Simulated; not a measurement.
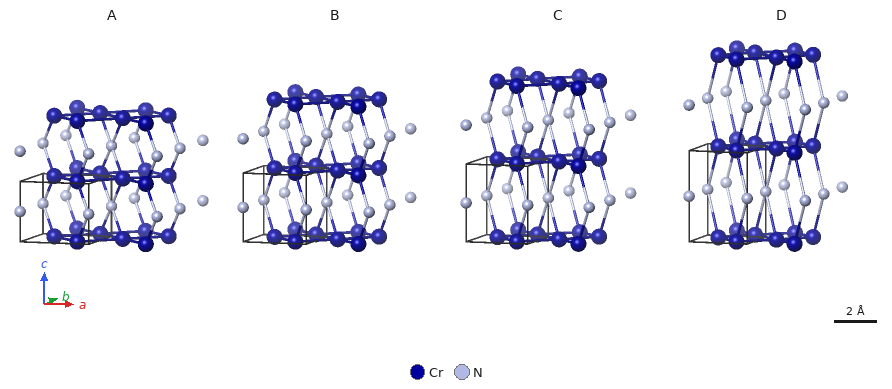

4 geometries from one relaxation of a crystal of Cr$_{2}$N (a generated structure, set up in Cmmm) (coarse preliminary run), in shuffled order. A ball-and-stick model of the cell of the calculation, repeated 2 × 2 × 2 with one cell outlined, seen slightly off an axis.

The calculation used DFT PBE, scalar-relativistic, plane waves, PAW. Set-up: plane-wave cutoff 420 eV; k-point mesh 6 × 6 × 4; occupations gaussian; smearing width 0.1 eV; collinear spin; cell and atoms relaxed; force threshold 0.04 eV/Å; at most 70 steps.

> Put them in the order of the run, from the start to the converged end.

D, C, B, A. They are steps 0, 3, 5, 15, at +5.153 eV per cell of the calculation, +2.263 eV per cell of the calculation, +0.756 eV per cell of the calculation relative to the last. Over 13 accepted moves (15 points after the start) the energy falls by 5.153 eV per cell of the calculation. The largest force component goes from 1.1 to 0.0054 eV/Å. The pressure goes from 6.31 to 0.03 GPa. At 2 points the geometry stayed and the basis and grid were re-selected for the new cell (energy shift of 89.9 meV per cell of the calculation at most each time). The largest moves relative to the cell, 0.11 Å, are those of Cr atoms. N stays in place. The volume changes by −9.0 %, with a = b 2.927 → 3.431 Å (+17.2 %), c 4.387 → 2.906 Å (−33.8 %), γ 90.8° → 88.7°. Near-neighbour distances that change, for instance: Cr–N 2.466 → 1.876 Å, Cr–Cr 1.914 → 2.427 Å, Cr–Cr 2.063 → 2.453 Å, Cr–Cr 2.253 → 2.372 Å. Bond angles that change, for instance: N–Cr–N 125.6° → 101.6°, Cr–N–Cr 125.6° → 101.6°, Cr–Cr–N 117.2° → 129.2°. The space group stays Cmmm (No. 65). The program noted that the starting moments weren't kept. The run may lie on a higher electronic state than the lowest, so the end point isn't shown to be the ground-state structure. Cost: 100 s on 1 thread of Intel(R) Xeon(R) Processor @ 2.70GHz, with other jobs on the host, peak memory 0.4 GiB.
